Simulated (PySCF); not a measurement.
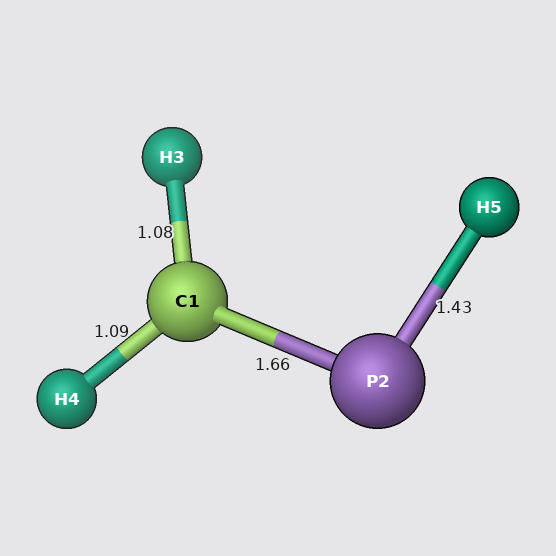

The numbers beside the sticks are distances in Å. Sticks don't show bond order. The geometry was computed by an optimisation with PBE0-D3(BJ)/def2-TZVP. No frequency run is at hand to confirm it as a minimum.

Which of the marked bonds are single, double, triple or aromatic?

Answer. C1–P2 double; C1–H3 single; C1–H4 single; P2–H5 single.

Write the SMILES.

Answer. C=P

The PBE0-D3(BJ)/def2-TZVP geometry optimisation behind this (5 atoms in its input) needed 7.2 s on one thread of AMD EPYC 9R45, with a peak memory of 0.36 GiB. The host was shared, so the time is rough.
